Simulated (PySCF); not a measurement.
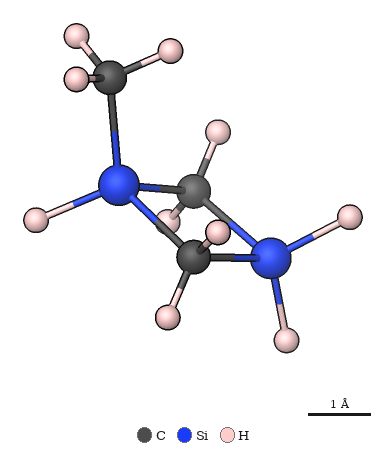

This is the input geometry for a relaxation of C3H10Si2. The picture is a ball-and-stick view, seen from a free direction.

The start comes from GFN2-xTB.

All numbers below come from PySCF 2.14.0, density-fitted response routines, PBE0-D3(BJ)/def2-SVP geometry optimisation, gas phase.

```xyz
15

C     2.1306   -0.2996   -0.5367
Si    0.6257   -0.3420    0.6167
C    -0.9264   -1.1682   -0.1589
Si   -1.8814    0.4947   -0.1992
C    -0.3685    1.3025    0.6595
H     2.5478   -1.2922   -0.6729
H     1.8616    0.0846   -1.5158
H     2.9150    0.3342   -0.1355
H     1.0104   -0.8658    1.9364
H    -1.3866   -1.9238    0.4720
H    -0.7707   -1.6315   -1.1297
H    -3.1189    0.5138    0.5848
H    -2.1472    1.0024   -1.5485
H    -0.5753    1.6678    1.6618
H     0.0793    2.1311    0.1168
```

Predict the outcome.

Answer. The largest move after the best rigid fit is that of H13, 0.13 Å. Largest moves by element: H 0.13 Å, Si 0.09 Å, C 0.06 Å. Among the contacts that change: Si2–H9 1.471 → 1.499 Å, C1–Si2 1.897 → 1.876 Å, C1–H6 1.085 → 1.101 Å, C3–Si4 1.918 → 1.904 Å. Bond angles that change, for instance: Si2–C5–Si4 92.2° → 87.9°, C3–Si2–C5 87.7° → 91.8°. The energy falls by 14.1 kJ/mol in 9 geometry steps. The largest force component goes from 1.5 to 0.015 eV/Å. The run took about 120 core-seconds on a shared host.

Final geometry:

```xyz
15

C     2.0742   -0.2817   -0.5535
Si    0.5936   -0.3294    0.5976
C    -0.9222   -1.2146   -0.1516
Si   -1.7963    0.4760   -0.2024
C    -0.3450    1.3294    0.6878
H     2.4991   -1.2871   -0.6982
H     1.7820    0.1116   -1.5399
H     2.8642    0.3696   -0.1478
H     0.9917   -0.8649    1.9396
H    -1.4045   -1.9425    0.5193
H    -0.7568   -1.7033   -1.1239
H    -3.0926    0.5256    0.5445
H    -2.0257    0.9872   -1.5906
H    -0.5876    1.6576    1.7106
H     0.1215    2.1744    0.1591
```

After the run, drawn alike:

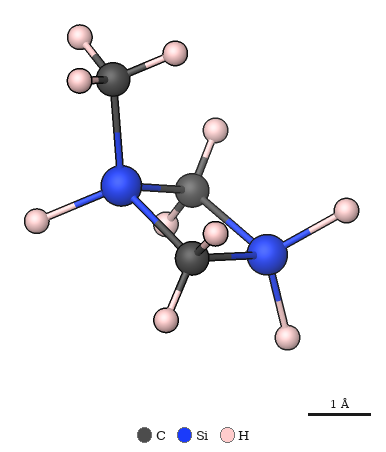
